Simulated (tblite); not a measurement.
C₆H₁₂O₂Si: frequency calculation

System: C₆H₁₂O₂Si.
Method: GFN2-xTB harmonic vibrations, gas phase (tblite 0.8.0).

It belongs to a series of runs on one base structure; here: SiH2 inserted into a C-C bond.

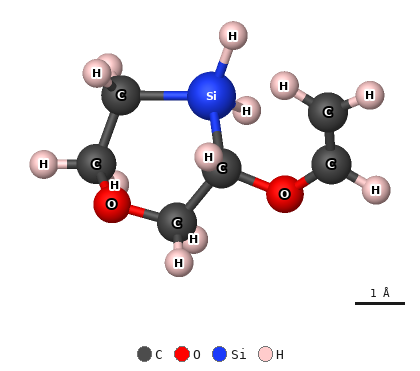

*The structure (ball-and-stick view, seen at a tilt).*

Bond lengths as drawn: C–C 1.32 to 1.54 Å, C–H 1.07 to 1.10 Å, C–O 1.35 to 1.43 Å, C–Si 1.90 to 1.92 Å and H–Si 1.46 to 1.47 Å.

Input:
```
{"job": {"kind": "ir", "xc": "GFN2-xTB", "basis": "xTB"}, "charge": 0, "multiplicity": 1}
C     -3.107015     0.305605    -0.820855
C     -2.821218    -0.215173     0.362756
O     -1.636160    -0.630178     0.852657
C     -0.480096    -0.517398     0.024861
C      0.570887    -1.456883     0.636441
O      1.799219    -1.438700    -0.042151
C      2.578922    -0.285220     0.180812
C      2.034357     0.963593    -0.515822
Si     0.229130     1.266629     0.001138
H     -2.373158     0.479521    -1.585608
H     -4.120246     0.570972    -1.055377
H     -3.589044    -0.377993     1.108864
H     -0.714605    -0.887200    -0.981801
H      0.218120    -2.491236     0.585884
H      0.706972    -1.191625     1.695588
H      2.665286    -0.098506     1.262316
H      3.570093    -0.539795    -0.206155
H      2.674227     1.810767    -0.274201
H      2.097085     0.811798    -1.594105
H     -0.449974     2.146132    -0.950957
H      0.138296     1.791831     1.367070
```

The first line tells a small driver script what to run in tblite; the rest is the geometry in Å.

Run as:
```bash
OMP_NUM_THREADS=1 python <driver script> task.json out
```

What the program printed:
```
mode    cm-1     km/mol
  1      57.2      0.34
  2      80.9      0.63
  3     140.4      0.32
  4     162.9      1.59
  5     205.9      2.55
  6     252.8     11.93
  7     297.9      7.26
  8     342.2      1.62
  9     386.4      4.72
 10     394.7      2.33
 11     472.3     50.10
 12     550.3     17.21
 13     560.9      3.61
 14     591.3      2.33
 15     645.5      5.35
 16     658.7     96.24
 17     678.3     32.41
 18     719.1    101.75
 19     765.9    196.59
 20     802.3    108.52
 21     816.7     46.21
 22     910.6     49.18
 23     959.5      4.75
 24     972.2     27.65
 25     986.9     19.10
 26    1001.4     29.70
 27    1017.9     13.96
 28    1041.6     26.52
 29    1076.7     10.95
 30    1110.9     68.69
 31    1146.5      4.24
 32    1177.8    132.94
 33    1181.3     32.72
 34    1242.2     16.71
 35    1254.0     15.27
 36    1278.5      7.60
 37    1298.9      6.70
 38    1301.3      3.04
 39    1329.5      5.22
 40    1344.1     19.43
 41    1407.6     23.48
 42    1461.1      2.36
 43    1471.5      0.65
 44    1475.9      1.49
 45    1705.7    208.01
 46    2251.2    306.86
 47    2269.7    264.50
 48    2856.6     57.22
 49    2867.5      8.72
 50    2879.6     84.36
 51    2951.4     44.35
 52    2956.3     34.78
 53    2985.3     36.62
 54    3003.0     30.68
 55    3054.7     27.58
 56    3136.5     12.82
 57    3164.3     44.47
```

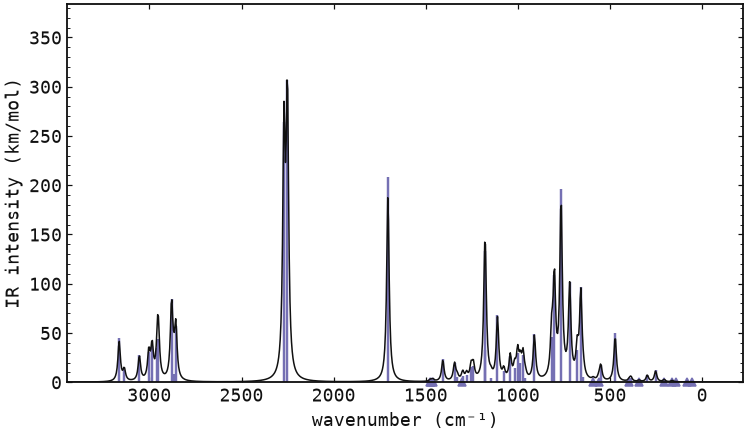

*Harmonic infrared spectrum, unscaled: sticks (degenerate modes added up, dark ones marked on the axis) with a Lorentzian envelope of 16 cm⁻¹ full width, scaled to the tallest stick.*

57 modes from 57 to 3164 cm⁻¹, none imaginary. The strongest line is at 2251 cm⁻¹ (307 km/mol).

Summary:

- outcome: converged
- total energy: −783.3339 eV
- zero-point energy: 104.5190 kcal/mol
- hardware: 1 CPU thread, shared host
- wall time: 1.6 s
- peak memory: 0.18 GiB

Hardware used: one thread of Arm Neoverse N1. The machine was shared with other jobs.
